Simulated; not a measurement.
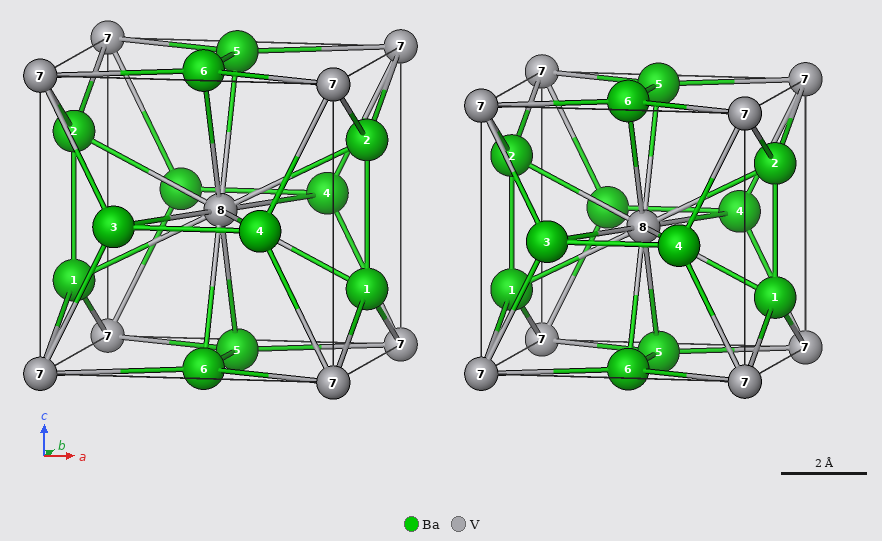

Two geometries of solid Ba₃V (built on the A15_223 type) (coarse preliminary run), drawn at one scale. One is the start of a relaxation, the other its converged end. A ball-and-stick model of the cell of the calculation, seen slightly off an axis.

The calculation used an electronic-structure code, DFT PBE, scalar-relativistic, plane waves, PAW. Set-up: plane-wave cutoff 420 eV; k-point mesh 4 × 4 × 4; occupations gaussian; smearing width 0.1 eV; collinear spin; cell and atoms relaxed; force threshold 0.04 eV/Å; at most 70 steps.

Which of the two is the end point?

Answer. The left one is the relaxed one. Case: A15 type (Pm-3n, No. 223). No atom moves by more than 0.005 Å relative to the cell. The volume changes by +37.4 %, with a = b = c 6.390 → 7.104 Å (+11.2 %). Near-neighbour distances that change, for instance: Ba1–V7 3.572 → 3.971 Å, Ba1–Ba2 3.195 → 3.552 Å. The space group stays Pm-3n (No. 223). The energy falls by 225 meV per atom in 3 accepted moves (4 points after the start). All forces vanish by symmetry, so only the cell relaxes. Pressure: 6.86 GPa at the start and 0.32 GPa at the end. The SCF was repeated once at an unchanged geometry on a basis and grid sized afresh for the cell, which shifted the energy by 6.0 meV per atom at most.

Timing: the PBE cell relaxation behind this (8 atoms in its input) took 3 min on one thread of Arm Neoverse V2, with a peak memory of 0.8 GiB. Command: `dft run input.yaml --threads 1 --pin off --max-ram 2560MiB --backend cpu --events-out ev --progress --plain --runs-dir out`. The host was shared, so the time is rough. The program was a development build.
